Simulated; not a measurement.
# PbF2: one candidate structure, part 2 of 3

Where does PbF2 go from the start given, quartz type (P3_121, No. 152)?

DFT PBE, scalar-relativistic, plane waves, PAW. Earlier steps stand in the parts before.

## (4) The relaxation

input.yaml reads:

```yaml
crystal:
  lattice:
    - [7.3443927083, 0.0, 0.0]
    - [-3.6721963541, 6.3604306607, 0.0]
    - [0.0, 0.0, 3.9222331387]
  atoms:
    - { symbol: Pb, position: [0.4023660743, 0.0, 0.3333333333] }
    - { symbol: Pb, position: [0.0, 0.4023660743, 0.6666666667] }
    - { symbol: Pb, position: [0.5976339257, 0.5976339257, 0.0] }
    - { symbol: F, position: [0.2360823444, 0.4333309688, 0.180298134] }
    - { symbol: F, position: [0.5666690312, 0.8027513756, 0.5136314673] }
    - { symbol: F, position: [0.1972486244, 0.7639176556, 0.8469648007] }
    - { symbol: F, position: [0.4333309688, 0.2360823444, 0.819701866] }
    - { symbol: F, position: [0.8027513756, 0.5666690312, 0.4863685327] }
    - { symbol: F, position: [0.7639176556, 0.1972486244, 0.1530351993] }
basis:
  ecutwfc: 420
kpoints:
  mp_grid: { grid: [6, 6, 6] }
hamiltonian:
  xc: pbe
scf:
  occupations: { method: gaussian, width: 0.02 }
output:
  forces: true
  stress: true
  eigenvalues: true
  write_density: true
  write_potential: true
  elf: true
  volumetric_format: npy
relax:
  adjacent_minimum: "off"
  f_tol: 0.01
  max_steps: 80
  cell: { stress_tol: 0.05 }
```

On the command line:

```sh
$ dft run input.yaml --threads 1 --pin off --max-ram 2560MiB --backend cpu --events-out ev --progress --plain --runs-dir out
```

Output:

```text
Warning: RAYON_NUM_THREADS=1 ignored (pool sized by the plan → 1); use --threads N
Engine: dft, aarch64-unknown-linux-gnu
Pseudopotentials: kind: paw
Pseudopotential: Pb, paw, valence charge 14, recommended cutoff 420 eV (normal), Pb.paw
Pseudopotential: F, paw, valence charge 7, recommended cutoff 420 eV (normal), F.paw
Functional definition: PBE
  parameter kappa = 0.804
  parameter beta = 0.06672455060314922
  exchange = pbe_x(kappa = kappa, mu = beta*pi^2/3)
  correlation = pbe_c(beta = beta)
Crystal: 9 atoms, lattice volume = 183.221 Å³
Basis set: ecut = 420 eV, 3529 PW (Γ), exchange–correlation on 100×100×54 points (8 copies of the dense FFT grid, shifted against one another)
Bands: 51, of which v1, the nominal top of the filled ones, is band 42 counted from 1 (41 counted from 0)
Symmetry: 6 space group operations
Space group: P3121 (ITA 152), of the structure as read, at distance tolerance 5.7e-5 Å
k-points: 34 of 216 (time reversal used)
Non-local potential: Pb, projectors of the file, l = 0: 2, l = 1: 2, l = 2: 2, l = 3: 2
Non-local potential: F, projectors of the file, l = 0: 2, l = 1: 2, l = 2: 1
PAW form: soft (Blöchl's): semilocal exchange-correlation on the pseudo side does not see the compensation charge
PAW one-centre angular grid: Pb, 590 points (default); XC on 64 Gauss nodes
PAW one-centre angular grid: F, 110 points (default); XC on 64 Gauss nodes
Initial density: superposition of atomic densities (neutral atoms: chi_scale 0, normalization atom), corrected by the library's trained network
Initial wavefunctions: pseudopotential atomic-orbital guess
Functional: x = pbe(κ = 0.804, μ = 0.2195149727645171), c = pbe(β = 0.06672455060314922)
SCF iter   1: F=—  HF=-40573.124928 eV  |F-HF|=—  |Δ(HF+E_count)|=         —  Δρ=1.26e-3  dr2=1.54e-3  ethr=1.77e-3  ⟨swp⟩=7.5  Hψ=6976  notcnv=0  defer=3
preconditioner: auto → Resta (q_TF=auto, 2.396 Å⁻¹)  ε∞=3.6  [insulator: Δε(μ)=3.803 eV  Ē_g=15.579 eV  σ=0.020 eV  W_gap=1.00  n_scr=44 (ndim 8)  ℏωp=25.1 eV  f_vac=0.194  D(μ)=0.00/eV (n_scr^D=0)  ε∞_Penn≈3.6]
SCF iter   2: F=—  HF=-40573.127985 eV  |F-HF|=—  |Δ(HF+E_count)|=   3.06e-3  Δρ=6.48e-4  dr2=3.68e-4  ethr=1.84e-6  ⟨swp⟩=2.0  Hψ=3592  notcnv=0  defer=78
SCF iter   3: F=—  HF=-40573.128357 eV  |F-HF|=—  |Δ(HF+E_count)|=   3.72e-4  Δρ=9.41e-5  dr2=1.90e-5  ethr=4.38e-7  ⟨swp⟩=2.1  Hψ=2810  notcnv=0  defer=78
SCF iter   4: F=—  HF=-40573.128491 eV  |F-HF|=—  |Δ(HF+E_count)|=   1.34e-4  Δρ=3.77e-5  dr2=3.35e-6  ethr=2.26e-8  ⟨swp⟩=2.0  Hψ=2327  notcnv=0  defer=78
SCF iter   5: F=—  HF=-40573.128493 eV  |F-HF|=—  |Δ(HF+E_count)|=   2.88e-6  Δρ=4.75e-5  dr2=2.71e-6  ethr=3.99e-9  ⟨swp⟩=2.0  Hψ=3044  notcnv=0  defer=78
SCF iter   6: F=-40573.128493 eV  HF=-40573.128493 eV  |F-HF|=6.50e-8  |Δ(HF+E_count)|=   5.39e-7  Δρ=7.00e-6  dr2=7.22e-8  ethr=1.19e-10  ⟨swp⟩=13.0  Hψ=14612  notcnv=0
SCF 1 converged in 6 iterations: F = -40573.128493 eV  dr2 = 7.22e-8
relax step   1: F+E_penalty+E_count = -40573.12849298 eV  Δ(F+E_penalty+E_count) = +0.000e0 eV  max|allowed force component| = 9.687e-3 eV/Å  Δτ_max = 0.0000 Å  P = +0.062 GPa  Ω = 183.221 Å³  (6 SCF iters, dr2 threshold 1.00e-7 eV, accepted)
Crystal: 9 atoms, lattice volume = 184.182 Å³
Basis set: ecut = 420 eV, 3577 PW (Γ), exchange–correlation on 100×100×54 points (8 copies of the dense FFT grid, shifted against one another)
Initial density: handed on by an earlier stage of this run
Initial wavefunctions: those handed on with the density
iter 1 solved again at ethr=2.50e-6 eV; its pass at ethr=3.10e-3 eV (dr2=2.10e-3 eV) is discarded
SCF iter   1: F=—  HF=-40573.129044 eV  |F-HF|=—  |Δ(HF+E_count)|=         —  Δρ=1.27e-3  dr2=2.13e-3  ethr=2.50e-6  ⟨swp⟩=2.9  Hψ=8269  notcnv=0
preconditioner: auto → Resta (q_TF=auto, 2.394 Å⁻¹)  ε∞=3.6  [insulator: Δε(μ)=3.815 eV  Ē_g=15.578 eV  σ=0.020 eV  W_gap=1.00  n_scr=44 (ndim 8)  ℏωp=25.1 eV  f_vac=0.198  D(μ)=0.00/eV (n_scr^D=0)  ε∞_Penn≈3.6]
SCF iter   2: F=—  HF=-40573.128589 eV  |F-HF|=—  |Δ(HF+E_count)|=   4.55e-4  Δρ=5.74e-4  dr2=3.24e-4  ethr=2.50e-6  ⟨swp⟩=2.1  Hψ=2960  notcnv=0
SCF iter   3: F=—  HF=-40573.128572 eV  |F-HF|=—  |Δ(HF+E_count)|=   1.66e-5  Δρ=2.09e-4  dr2=4.98e-5  ethr=3.86e-7  ⟨swp⟩=2.5  Hψ=2951  notcnv=0
SCF iter   4: F=—  HF=-40573.128636 eV  |F-HF|=—  |Δ(HF+E_count)|=   6.35e-5  Δρ=7.12e-5  dr2=7.66e-6  ethr=5.92e-8  ⟨swp⟩=2.0  Hψ=2345  notcnv=0
SCF iter   5: F=—  HF=-40573.128637 eV  |F-HF|=—  |Δ(HF+E_count)|=   1.97e-6  Δρ=1.44e-5  dr2=7.77e-7  ethr=9.12e-9  ⟨swp⟩=2.1  Hψ=2440  notcnv=0
SCF iter   6: F=-40573.128638 eV  HF=-40573.128638 eV  |F-HF|=1.76e-8  |Δ(HF+E_count)|=   1.61e-7  Δρ=2.97e-6  dr2=4.48e-8  ethr=1.31e-10  ⟨swp⟩=10.2  Hψ=12323  notcnv=0
SCF 2 converged in 6 iterations: F = -40573.128638 eV  dr2 = 4.48e-8
relax step   2: F+E_penalty+E_count = -40573.12863762 eV  Δ(F+E_penalty+E_count) = -1.446e-4 eV  max|allowed force component| = 1.928e-2 eV/Å  Δτ_max = 0.0090 Å  P = +0.022 GPa  Ω = 184.182 Å³  energy of the carried Pulay correction = -2.415e-3 eV  (6 SCF iters, dr2 threshold 1.10e-7 eV, accepted)
Crystal: 9 atoms, lattice volume = 185.781 Å³
Basis set: ecut = 420 eV, 3649 PW (Γ), exchange–correlation on 100×100×54 points (8 copies of the dense FFT grid, shifted against one another)
iter 1 solved again at ethr=5.26e-5 eV; its pass at ethr=3.10e-3 eV (dr2=4.42e-2 eV) is discarded
SCF iter   1: F=—  HF=-40573.136713 eV  |F-HF|=—  |Δ(HF+E_count)|=         —  Δρ=5.01e-3  dr2=4.42e-2  ethr=5.26e-5  ⟨swp⟩=2.8  Hψ=8000  notcnv=0
preconditioner: auto → Resta (q_TF=auto, 2.390 Å⁻¹)  ε∞=3.6  [insulator: Δε(μ)=3.807 eV  Ē_g=15.595 eV  σ=0.020 eV  W_gap=1.00  n_scr=44 (ndim 8)  ℏωp=25.0 eV  f_vac=0.205  D(μ)=0.00/eV (n_scr^D=0)  ε∞_Penn≈3.6]
SCF iter   2: F=—  HF=-40573.125588 eV  |F-HF|=—  |Δ(HF+E_count)|=   1.11e-2  Δρ=2.14e-3  dr2=5.35e-3  ethr=5.26e-5  ⟨swp⟩=2.1  Hψ=3235  notcnv=0
SCF iter   3: F=—  HF=-40573.124608 eV  |F-HF|=—  |Δ(HF+E_count)|=   9.81e-4  Δρ=4.97e-4  dr2=2.26e-4  ethr=6.37e-6  ⟨swp⟩=2.0  Hψ=3264  notcnv=0
SCF iter   4: F=—  HF=-40573.124642 eV  |F-HF|=—  |Δ(HF+E_count)|=   3.42e-5  Δρ=2.85e-4  dr2=1.00e-4  ethr=2.69e-7  ⟨swp⟩=2.2  Hψ=2586  notcnv=0
SCF iter   5: F=—  HF=-40573.124629 eV  |F-HF|=—  |Δ(HF+E_count)|=   1.33e-5  Δρ=5.15e-5  dr2=7.21e-6  ethr=1.19e-7  ⟨swp⟩=2.0  Hψ=2604  notcnv=0
SCF iter   6: F=—  HF=-40573.124663 eV  |F-HF|=—  |Δ(HF+E_count)|=   3.46e-5  Δρ=1.19e-5  dr2=5.76e-7  ethr=8.59e-9  ⟨swp⟩=2.0  Hψ=2448  notcnv=0
SCF iter   7: F=—  HF=-40573.124663 eV  |F-HF|=—  |Δ(HF+E_count)|=   3.68e-7  Δρ=2.61e-6  dr2=2.57e-8  ethr=6.86e-10  ⟨swp⟩=2.0  Hψ=2448  notcnv=0
SCF iter   8: F=-40573.124663 eV  HF=-40573.124663 eV  |F-HF|=7.28e-12  |Δ(HF+E_count)|=   8.43e-9  Δρ=6.22e-7  dr2=9.17e-10  ethr=2.76e-11  ⟨swp⟩=8.4  Hψ=10752  notcnv=0
SCF 3 converged in 8 iterations: F = -40573.124663 eV  dr2 = 9.17e-10
relax step   3: F+E_penalty+E_count = -40573.12466289 eV  Δ(F+E_penalty+E_count) = +3.975e-3 eV  max|allowed force component| = 3.701e-2 eV/Å  Δτ_max = 0.0404 Å  P = +0.090 GPa  Ω = 185.781 Å³  energy of the carried Pulay correction = -6.391e-3 eV  (8 SCF iters, dr2 threshold 2.32e-8 eV, accepted)
[... 12 lines left out ...]
relax step   4: F+E_penalty+E_count = -40573.12678575 eV  Δ(F+E_penalty+E_count) = -2.123e-3 eV  max|allowed force component| = 3.103e-3 eV/Å  Δτ_max = 0.0177 Å  P = -0.041 GPa  Ω = 185.532 Å³  energy of the carried Pulay correction = -5.756e-3 eV  (7 SCF iters, dr2 threshold 8.56e-8 eV, accepted)
[... 10 lines left out ...]
relax step   5: F+E_penalty+E_count = -40573.13376931 eV  Δ(F+E_penalty+E_count) = -6.984e-3 eV  max|allowed force component| = 3.058e-3 eV/Å  Δτ_max = 0.0000 Å  P = +0.038 GPa  Ω = 185.532 Å³  stress off target by 8.54e-2 GPa  SCF on the basis re-selected at this cell (its energy is not comparable with the rows above)  (6 SCF iters)
[... 12 lines left out ...]
relax step   6: F+E_penalty+E_count = -40573.13200173 eV  Δ(F+E_penalty+E_count) = +1.768e-3 eV  max|allowed force component| = 1.667e-3 eV/Å  Δτ_max = 0.0118 Å  P = -0.020 GPa  Ω = 186.444 Å³  energy of the carried Pulay correction = -2.321e-3 eV  (7 SCF iters, dr2 threshold 1.82e-8 eV, accepted)
iter 1 solved again at ethr=3.71e-8 eV; its pass at ethr=3.10e-3 eV (dr2=3.12e-5 eV) is discarded
SCF iter   1: F=—  HF=-40573.134649 eV  |F-HF|=—  |Δ(HF+E_count)|=         —  Δρ=6.26e-5  dr2=9.57e-7  ethr=3.71e-8  ⟨swp⟩=3.9  Hψ=12356  notcnv=0
preconditioner: auto → Resta (q_TF=auto, 2.389 Å⁻¹)  ε∞=3.6  [insulator: Δε(μ)=3.811 eV  Ē_g=15.569 eV  σ=0.020 eV  W_gap=1.00  n_scr=44 (ndim 8)  ℏωp=24.9 eV  f_vac=0.205  D(μ)=0.00/eV (n_scr^D=0)  ε∞_Penn≈3.6]
SCF iter   2: F=—  HF=-40573.134665 eV  |F-HF|=—  |Δ(HF+E_count)|=   1.63e-5  Δρ=2.88e-5  dr2=2.83e-7  ethr=1.14e-9  ⟨swp⟩=2.0  Hψ=3162  notcnv=0
SCF iter   3: F=—  HF=-40573.134673 eV  |F-HF|=—  |Δ(HF+E_count)|=   8.51e-6  Δρ=1.26e-5  dr2=3.42e-8  ethr=3.37e-10  ⟨swp⟩=2.0  Hψ=2311  notcnv=0
SCF iter   4: F=—  HF=-40573.134675 eV  |F-HF|=—  |Δ(HF+E_count)|=   1.58e-6  Δρ=4.57e-7  dr2=9.63e-11  ethr=4.08e-11  ⟨swp⟩=2.0  Hψ=3162  notcnv=0
SCF iter   5: F=-40573.134675 eV  HF=-40573.134675 eV  |F-HF|=1.46e-11  |Δ(HF+E_count)|=  2.33e-10  Δρ=7.37e-8  dr2=9.05e-12  ethr=1.00e-12  ⟨swp⟩=6.0  Hψ=7956  notcnv=0
SCF 7 converged in 5 iterations: F = -40573.134675 eV  dr2 = 9.05e-12
relax step   7: F+E_penalty+E_count = -40573.13467499 eV  Δ(F+E_penalty+E_count) = -2.673e-3 eV  max|allowed force component| = 1.661e-3 eV/Å  Δτ_max = 0.0000 Å  P = -0.007 GPa  Ω = 186.444 Å³  stress off target by 4.88e-2 GPa  SCF on the basis re-selected at this cell (its energy is not comparable with the rows above)  (5 SCF iters)
basis re-selected at this cell: Δ(F+E_penalty+E_count) = -2.673e-3 eV, ΔP = +0.013 GPa vs the last step (what re-selecting the basis moved, of the pressure what is left beyond the Pulay correction that the steps carried, after the strain that the cell walked since its last selection, with what the two solves' SCF thresholds leave and, on support functions, any second-order correction that the steps lacked; it is no measure of the basis error at this ecutwfc). This SCF's stress stands 4.88e-2 GPa from its target on what of the cell is left free (relax.cell.stress_tol is 5.00e-2 GPa) and its largest allowed force component is 1.66e-3 eV/Å (relax.f_tol is 1.00e-2 eV/Å): within both
SCF converged after 5 iterations
Free energy (F): -40573.134675 eV
Harris-Foulkes:  -40573.134675 eV  (|F-HF|=1.46e-11)
Internal energy: -40573.134675 eV  (E = F + TS)
E sigma→0 (E₀):  -40573.134675 eV
Fermi energy:    5.229100 eV
--- Per-component energies (eV) ---
  E_band       = -531.643151
  E_kinetic    = 2091.836228
  E_local      = -8280.150042  (includes V_loc(G=0)·N_el)
  E_nonlocal   = 1490.853304
  E_hartree    = 3277.985926
  E_xc         = -1142.859410
  E_vxc        = -1011.730542  (∫ρ·V_xc dr)
  E_paw        = -32406.756142  (= ΣΔE_a)
  E_vpaw       = -1378.436324  (= ΣTr[D̂ρ^β])
  E_aug_tail   = 0.012410  (compensation charges beyond the density's cutoff)
  E_ewald      = -5604.056949
  E_smearing   = -0.000000  (= −TS)
  E_closure    = 0.000000  (closes the sum)
  Σ components = -40573.134675   (vs F -40573.134675, Δ=0.00e0)
--- Forces (eV/Å), atoms counted from 1 ---
  atom   1  Pb    -0.00030378     0.00000000    -0.00000000
  atom   2  Pb     0.00015189    -0.00026309    -0.00000000
  atom   3  Pb     0.00015189     0.00026309    -0.00000000
  atom   4  F     -0.00165559     0.00045401     0.00019249
  atom   5  F      0.00043461    -0.00166079     0.00019249
  atom   6  F      0.00122098     0.00120678     0.00019249
  atom   7  F      0.00122098    -0.00120678    -0.00019249
  atom   8  F     -0.00165559    -0.00045401    -0.00019249
  atom   9  F      0.00043461     0.00166079    -0.00019249
  max |Σ_I F_I| component: 4.80e-18 eV/Å
--- Stress (GPa, compression-positive) ---
        0.013159      -0.000000      -0.000000
       -0.000000       0.013159       0.000000
       -0.000000       0.000000      -0.048792
  P = ⅓ Tr σ = -0.0075 GPa (-0.075 kbar)
--- Band table (eV; the first three rows and the last of 34) ---
  k-point 0: bands = ["-17.7532", "-17.4972", "-17.4942", "-17.4942", "-17.4287", "-17.4287", "-11.6415", "-11.5881", "-11.5881", "-11.5782", "-11.5750", "-11.5617", "-11.5617", "-11.5369", "-11.5369", "-11.5172", "-11.5172", "-11.5145", "-11.5082", "-11.4445", "-11.4445", "-3.3793", "-3.3793", "-1.9917", "-0.0058", "0.3629", "0.3629", "0.5868", "0.5868", "0.6500", "0.7565", "0.9595", "1.0375", "1.0375", "1.3555", "1.5095", "1.5095", "1.5176", "1.8135", "1.8135", "2.8455", "2.8455", "7.3662", "7.5143", "7.5143", "8.6159", "10.4144", "10.4144", "11.1136", "11.1136", "11.1401"]
  k-point 1: bands = ["-17.7263", "-17.5266", "-17.5009", "-17.4589", "-17.4443", "-17.4188", "-11.6141", "-11.5935", "-11.5801", "-11.5801", "-11.5739", "-11.5632", "-11.5607", "-11.5574", "-11.5353", "-11.5348", "-11.5002", "-11.4744", "-11.4717", "-11.4441", "-11.4280", "-3.5477", "-3.0348", "-2.2801", "-0.0308", "0.2752", "0.3069", "0.3389", "0.4607", "0.5105", "0.6524", "0.8268", "1.0302", "1.3548", "1.4168", "1.5374", "1.5713", "1.6522", "1.7414", "1.8416", "2.7418", "3.1256", "7.6934", "7.8263", "7.8524", "8.6544", "9.8977", "10.0557", "10.3361", "10.4339", "10.6409"]
  k-point 2: bands = ["-17.6628", "-17.5596", "-17.5041", "-17.4658", "-17.4275", "-17.4148", "-11.6071", "-11.5849", "-11.5787", "-11.5757", "-11.5719", "-11.5629", "-11.5464", "-11.5411", "-11.5335", "-11.5294", "-11.4742", "-11.4704", "-11.4302", "-11.4134", "-11.3839", "-3.5174", "-2.8212", "-2.5849", "-0.2696", "-0.2385", "-0.1439", "0.2700", "0.4201", "0.4521", "0.7473", "0.8349", "0.9149", "1.3867", "1.4879", "1.5502", "1.6039", "1.6697", "1.7964", "2.4089", "2.6635", "3.3238", "7.8630", "8.3450", "8.6276", "8.7712", "8.8360", "9.2691", "9.6261", "10.1314", "10.7334"]
  k-point 33: bands = ["-17.5647", "-17.5647", "-17.5642", "-17.5283", "-17.3961", "-17.3961", "-11.6020", "-11.6020", "-11.5753", "-11.5667", "-11.5572", "-11.5572", "-11.5280", "-11.5280", "-11.5036", "-11.5026", "-11.4857", "-11.4857", "-11.4022", "-11.4022", "-11.4015", "-3.2404", "-2.9564", "-2.9564", "-0.1799", "-0.1799", "-0.1237", "0.2751", "0.2751", "0.3629", "0.7516", "1.0679", "1.0679", "1.3295", "1.3295", "1.3630", "1.4497", "1.6716", "1.6716", "2.7347", "2.7347", "3.1821", "7.7970", "7.8617", "7.8617", "9.3653", "9.3653", "9.3967", "9.9109", "10.4299", "10.4299"]
--- Relaxed structure (5 steps of the walk, 5 accepted, 2 SCFs on fresh bases) ---
  F+E_penalty+E_count = -40573.13467499 eV   max|allowed force component| = 1.661e-3 eV/Å   (the final SCF, on the basis selected at the relaxed cell)
  cell:  # Å, volume = 186.4438 Å³
    - [7.454005113556109, -2.929858582522232e-11, 3.812500777621371e-19]
    - [-3.7270025567526814, 6.455357788293348, 3.812500777569448e-19]
    - [2.0360453866492855e-19, 3.5265340561287534e-19, 3.8746986673576265]
  atoms:
    - { symbol: Pb, position: [0.40829070194779904, 6.649154245211435e-19, 0.3333333333333333] }
    - { symbol: Pb, position: [2.7719155903798677e-17, 0.4082907019477991, 0.6666666666666666] }
    - { symbol: Pb, position: [0.5917092980522007, 0.5917092980522008, -3.245573123214222e-19] }
    - { symbol: F, position: [0.2331146015537517, 0.4338973460157289, 0.1768979620404831] }
    - { symbol: F, position: [0.5661026539842711, 0.7992172555380227, 0.5102312953738163] }
    - { symbol: F, position: [0.2007827444619772, 0.7668853984462484, 0.8435646287071498] }
    - { symbol: F, position: [0.43389734601572894, 0.23311460155375172, 0.8231020379595168] }
    - { symbol: F, position: [0.7992172555380227, 0.5661026539842711, 0.48976870462618355] }
    - { symbol: F, position: [0.7668853984462483, 0.2007827444619772, 0.1564353712928502] }
```

It took 7.7 min on 1 thread of Arm Neoverse N1, shared host; peak memory 0.55 GiB.

The steps of the relaxation:

```csv
step,energy from step 1 (eV/cell),largest force component (eV/Å),pressure (GPa),volume (Å³)
1,0.0000,0.0097,0.06,183.22
2,-0.0001,0.0193,0.02,184.18
3,0.0038,0.0370,0.09,185.78
4,0.0017,0.0031,-0.04,185.53
5,-0.0053,0.0031,0.04,185.53
6,-0.0035,0.0017,-0.02,186.44
7,-0.0062,0.0017,-0.01,186.44
```

Step 1 is the start. Steps 5, 7 each repeat the geometry before them on a plane-wave basis chosen anew, so the energy can jump there without any move. The walk judges its steps with a correction for the finite basis (Pulay term) that this column leaves out, so accepted steps can climb here and lower ones be refused.

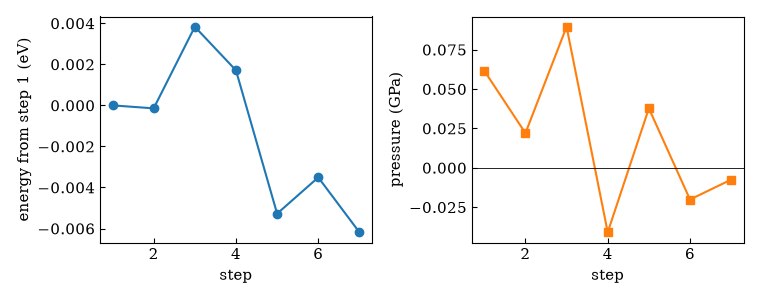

Energy and pressure along the relaxation.

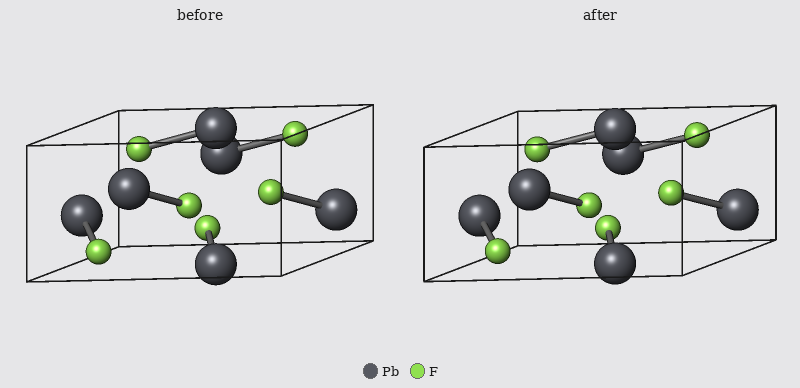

Before and after, at one scale.

|  | before | after | change |
| --- | --- | --- | --- |
| a (Å) | 7.344 | 7.454 | +1.5 % |
| b (Å) | 7.344 | 7.454 | +1.5 % |
| c (Å) | 3.922 | 3.875 | -1.2 % |
| volume (Å³/atom) | 20.36 | 20.72 | +1.8 % |
| shortest distance (Å) | 2.409 | 2.420 | +0.4 % |
| space group (0.01 Å) | P3_121 | P3_121 | same |

The run keeps the 6 symmetry operations of the start, so it could not have lowered the symmetry.

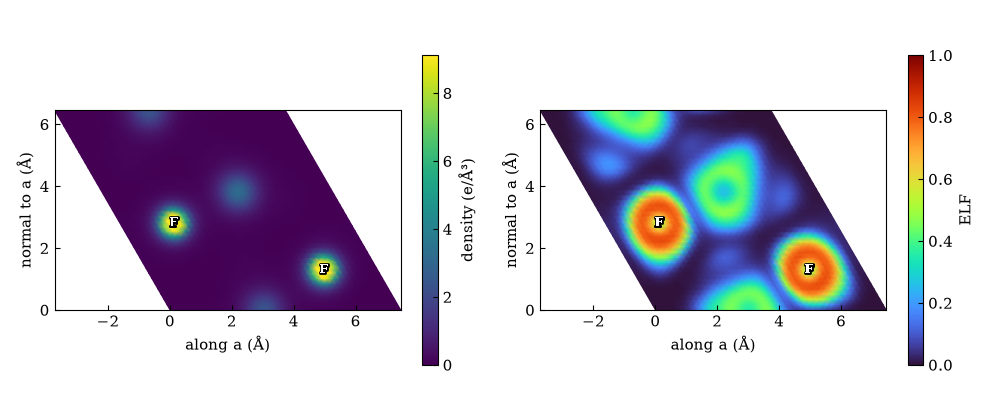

Density (left) and ELF (right) in a lattice plane of the grid's cell (edges 7.45 and 7.45 Å, at 0.156 of the third edge), which holds F. Only atoms in the plane are labelled; the density scale stops at 9.12 e/Å³. Both are smooth fields of the valence electrons: close to the nuclei they are not physical.

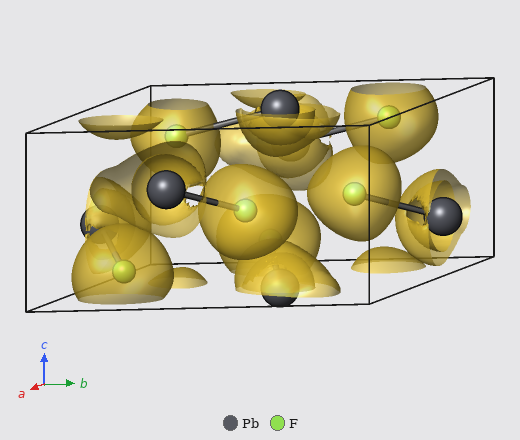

Surface of ELF = 0.42, drawn in one cell.

The highest ELF values outside the cores: 0.83 in the shell around F, 0.6 Å from F; 0.48 beside Pb, off the lines to its neighbours, 1.5 Å from Pb.

[end of part 2 of 3]
